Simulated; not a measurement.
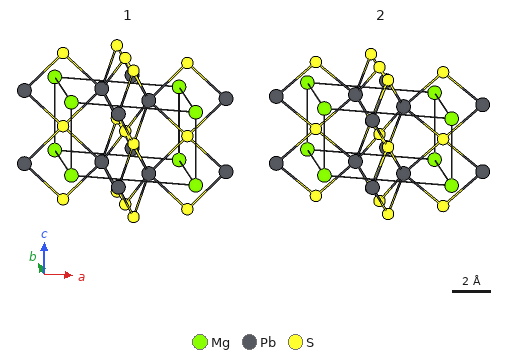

Two geometries of solid MgPb$_{2}$S$_{3}$ (built on the YB2Ru3-191 type type), drawn at one scale. One is the start of a relaxation, the other its converged end. The picture is a ball-and-stick view of the cell of the calculation, seen from a free direction.

Theory: DFT, PBEsol, plane waves, PAW. Settings: plane-wave cutoff 420 eV; k-point mesh 6 × 6 × 6; occupations fermi dirac; smearing width 0.03 eV; no spin polarisation; cell and atoms relaxed; force threshold 0.01 eV/Å; at most 120 steps.

> Which geometry has the lower energy?

Structure 2 is the relaxed one. Over 4 accepted moves (5 points after the start) the energy falls by 59.4 meV per atom. All forces vanish by symmetry, so only the cell relaxes. The pressure goes from −2.52 to 0.00 GPa. The SCF was repeated once at an unchanged geometry on a basis and grid sized afresh for the cell, which shifted the energy by less than 0.05 meV per atom at most. The atoms keep their places relative to the cell (all moves are under 0.005 Å). The drawn cell changes as follows: a = b 7.159 → 7.328 Å (+2.4 %), c 3.951 → 3.616 Å (−8.5 %); the volume changes by −4.1 %. Some distances before and after: Pb–S 2.859 → 2.783 Å. Among the angles between lasting bonds that change: Pb–S–Pb 92.6° → 99.0°, Pb–S–Pb 87.4° → 81.0°, S–Pb–S 87.4° → 81.0°. The space group stays P6/mmm (No. 191). The run took 29 s on 2 threads of Arm Neoverse V1, on a shared host, peak memory 0.5 GiB.
